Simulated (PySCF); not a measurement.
# BCl (SMILES [B]Cl): CCSDTQ/STO-6G

Aim: the energy change on altering one bond length of BCl at CCSDTQ/STO-6G, from 2 runs. The job is set up through a Python script.

The results are computed with PySCF 2.14.0.

17 further runs of the same task are left out: 7 that didn't finish, 10 set aside as unsound or not needed.

## 1. The system as given

The species is BCl (2 atoms), meant as a singlet with charge 0. As SMILES, `[B]Cl`. Geometry: relaxed at PBE0-D4/def2-TZVP.

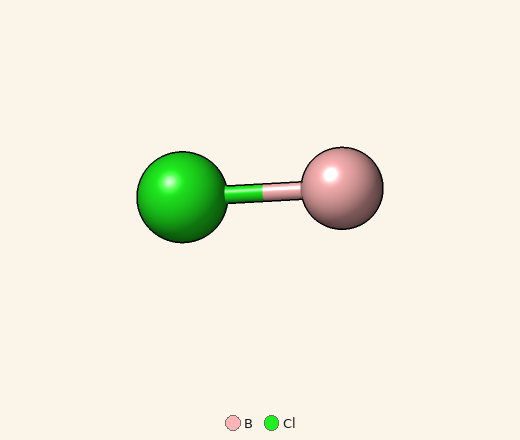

Viewed from a chosen angle; boron pink, chlorine green.

## 2. A single-point energy at CCSDTQ/STO-6G

input.py

```python
from pyscf import gto, scf, cc

mol = gto.Mole()
mol.atom = '''
B      0.000000     0.000000    -0.131638
Cl     0.000000     0.000000     3.114628
'''
mol.max_memory = 1860
mol.verbose = 3
mol.charge = 0
mol.unit = 'bohr'
mol.basis = 'sto-6g'
mol.build()

mf = scf.RHF(mol)
mf.conv_tol = 1e-10
mf.kernel()
if not mf.converged:
    mf = mf.newton().run(mf.mo_coeff, mf.mo_occ)

mycc = cc.CCSDTQ(mf, frozen=6)
mycc.kernel()
e_final = mycc.e_tot
print(f'total energy: {e_final:.8f} hartree')
```

On the command line:

```sh
$ OMP_NUM_THREADS=1 python input.py
```

Standard output:

```text
converged SCF energy = -482.502731428905
_make_eris_incore_RCCSDTQ

WARN: A large `blksize` is being used, which may cause large memory consumption
      for storing contraction intermediates. If memory is sufficient, consider using
      `pyscf.cc.rccsdtq_highm.RCCSDTQ` instead.

RCCSDTQ converged
E(RCCSDTQ) = -482.5683497438842   E_corr = -0.06561831497896539
E_corr(same-spin) = -0.00742908755057449
E_corr(oppo-spin) = -0.0581892274283909
total energy: -482.56834974 hartree
```

It took 1.6 s on 1 thread of Arm Neoverse V2, shared host; peak memory 0.1 GiB.

## 3. The distorted shape, same level

job.py

```python
from pyscf import gto, cc

molecule = gto.M(
    atom='''
B      0.000000     0.000000    -0.780854
Cl     0.000000     0.000000     3.114628
''',
    verbose=4,
    max_memory=1860,
    basis='sto-6g',
    unit='bohr',
)

myscf = molecule.RHF()
myscf.conv_tol = 1e-10
myscf.kernel()
if not myscf.converged:
    myscf = myscf.newton().run(myscf.mo_coeff, myscf.mo_occ)

mycc = cc.CCSDTQ(myscf, frozen=6)
mycc.kernel()
e_final = mycc.e_tot
print(f'total energy: {e_final:.8f} hartree')
```

On the command line:

```sh
$ OMP_NUM_THREADS=1 python job.py
```

Standard output:

```text
PySCF version 2.14.0

[INPUT] num. atoms = 2
[INPUT] num. electrons = 22
[INPUT] charge = 0
[INPUT] spin (= nelec alpha-beta = 2S) = 0
[INPUT] symmetry False subgroup None
[INPUT] Mole.unit = bohr
[INPUT] Symbol           X                Y                Z      unit          X                Y                Z       unit  Magmom
[INPUT]  1 B      0.000000000000   0.000000000000  -0.413210141856 AA    0.000000000000   0.000000000000  -0.780854000000 Bohr   0.0
[INPUT]  2 Cl     0.000000000000   0.000000000000   1.648190158093 AA    0.000000000000   0.000000000000   3.114628000000 Bohr   0.0

nuclear repulsion = 21.8201495989456
number of shells = 8
number of NR pGTOs = 84
number of NR cGTOs = 14
basis = sto-6g
ecp = {}

[... 37 lines left out ...]
converged SCF energy = -482.481993600416
[... 16 lines left out ...]
WARN: A large `blksize` is being used, which may cause large memory consumption
[... 13 lines left out ...]
Init t2, MP2 energy = -482.522593455497  E_corr(MP2) -0.040599855081
[... 19 lines left out ...]
RCCSDTQ converged
[... 3 lines left out ...]
total energy: -482.55284833 hartree
```

Wall time 2 s (1 thread of Arm Neoverse V2, shared host); peak memory 0.12 GiB.

## 4. Outcome

At CCSDTQ/STO-6G, 6 core orbitals frozen:

| quantity | value |
| --- | --- |
| first shape: total energy | -482.56835 Eh |
| first shape: dipole moment (Hartree–Fock density) | 0.34 D |
| first shape: HOMO energy (Hartree–Fock orbitals) | -8.25 eV |
| first shape: LUMO energy (Hartree–Fock orbitals) | 6.37 eV |
| first shape: HOMO–LUMO gap (Hartree–Fock orbitals) | 14.62 eV |
| first shape: correlation energy (6 core orbitals frozen) | -65.6 mEh |
| first shape: T1 diagnostic | 0.015 |
| distorted shape: total energy | -482.55285 Eh |
| distorted shape: dipole moment (Hartree–Fock density) | 2.58 D |
| distorted shape: HOMO energy (Hartree–Fock orbitals) | -8.89 eV |
| distorted shape: LUMO energy (Hartree–Fock orbitals) | 5.03 eV |
| distorted shape: HOMO–LUMO gap (Hartree–Fock orbitals) | 13.93 eV |
| distorted shape: correlation energy (6 core orbitals frozen) | -70.9 mEh |
| distorted shape: T1 diagnostic | 0.021 |
| energy change with the B1–Cl2 bond stretched from 1.718 to 2.061 Å | 0.422 eV |

In words: With the B1–Cl2 bond stretched from 1.718 to 2.061 Å the energy rises by 0.42 eV (40.7 kJ/mol). The first shape isn't relaxed at this level, so the change isn't measured from a minimum. The minimal basis adds a large error of its own.
